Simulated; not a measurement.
**CF2Si (triplet): density, localisation and related maps**

```yaml
atoms:
  - { symbol: C, position_ang: [1.0041, -0.4137, -0.7953] }
  - { symbol: F, position_ang: [0.0242, 1.6911, 1.2157] }
  - { symbol: F, position_ang: [-1.7417, 0.9133, -0.4288] }
  - { symbol: Si, position_ang: [-0.1599, 0.8280, -0.1327] }
```

Geometry: B3LYP-D3(BJ)/def2-SVP.

All numbers below come from isolated molecule in a Gaussian basis; Kohn-Sham density functional theory, functional PBE0.

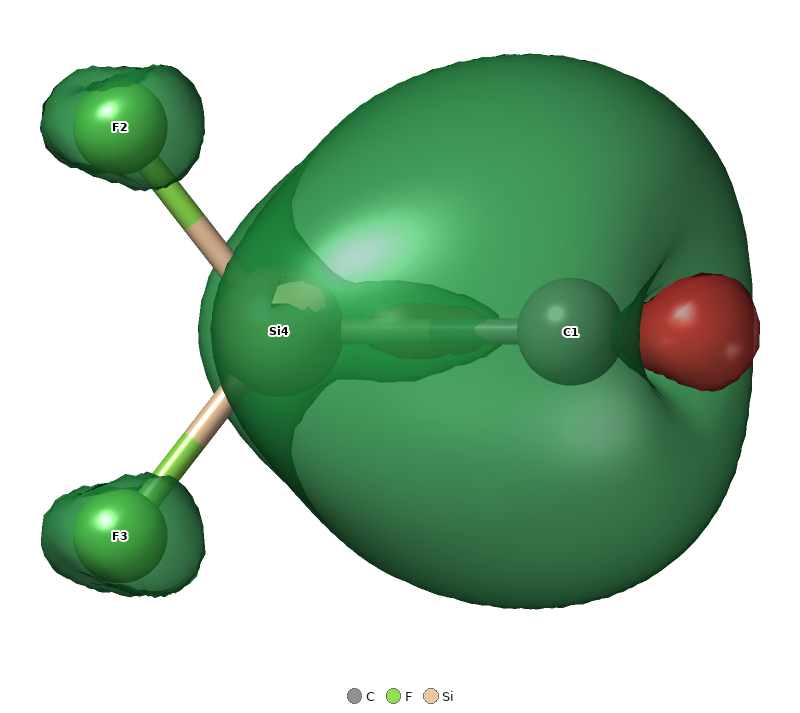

Figure 1. Isosurfaces of the spin density at +0.015 (green) and −0.015 e/Å³ (red), seen at a tilt.

Where is the unpaired spin?

The unpaired spin (2 electrons) lies mostly on C1 (about 1.4) and Si4 (about 0.5), in electrons by Hirshfeld's partition.

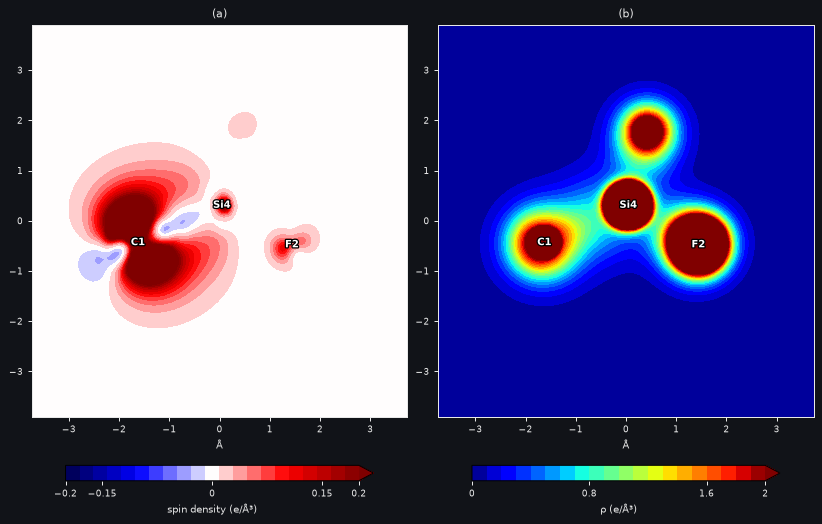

Figure 2. (a) spin density (α minus β); (b) total electron density on the plane of atoms C1, Si4 and F2.

What does the map show?

- The plane passes through C, F and Si nuclei.
- Si–F (1.61 Å): the density is about 1.1 e/Å³ at the midpoint.
- C–Si (1.83 Å): ρ is about 0.96 e/Å³ halfway.

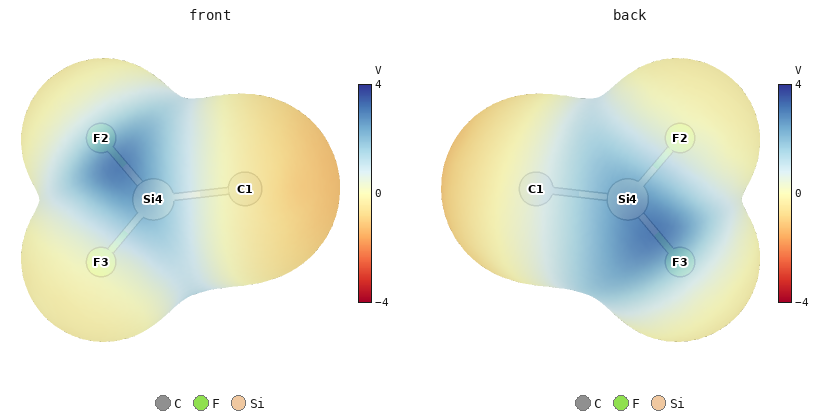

Figure 3. The molecular electrostatic potential painted on the density surface at 0.002 e/bohr³, seen from the front and from behind; red is negative and blue positive.

Where is the surface potential most negative and most positive?

The most negative region (about −1.2 V) lies over C1, the most positive (about +3.1 V) over Si4.

Run time: the run behind this (4 atoms in its input) took 7.8 s of wall time on one thread of Intel Xeon Platinum 8488C (Sapphire Rapids). The command was `dft run input.yaml --threads 1 --pin off --max-ram 2610MiB --events-out events.jsonl --progress --plain --runs-dir runs`. The host was shared, so the time is rough. The program was a development build.
